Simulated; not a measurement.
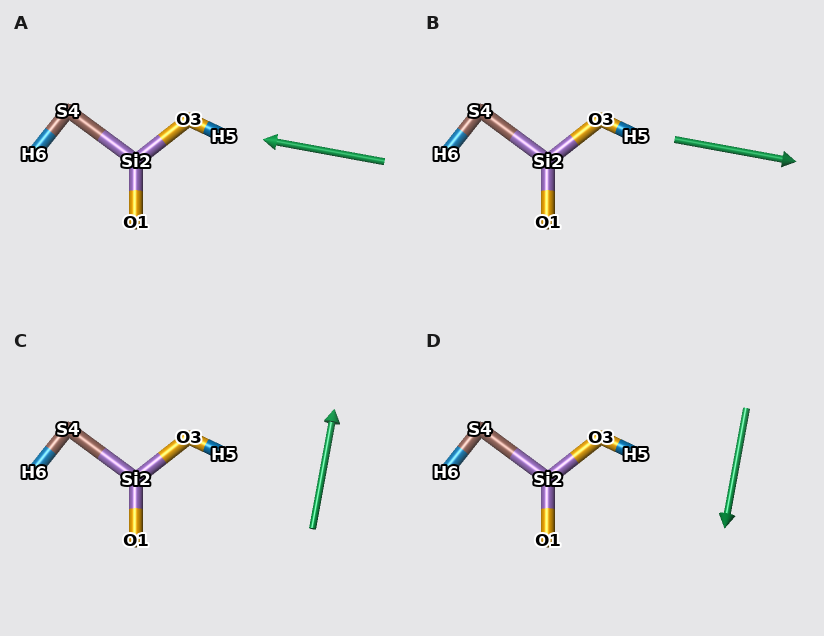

The same molecule four times, each with an arrow. The geometry was computed by an optimisation with PBE0-D4/def2-TZVP. No frequency run is at hand to confirm it as a minimum. Properties computed with RKS PBE0-D4/def2-TZVP.

Question: Which arrow points along the dipole moment, from the negative to the positive end?

Answer: C. The dipole moment is 2.24 D; it points from the side of O1 to the side of O3 (the outermost atoms at the two ends).

The PBE0-D4/def2-TZVP relaxation behind this (6 atoms in its input) took 26 s of wall time on 2 threads of Arm Neoverse V2. The host was shared, and the program was a development build.
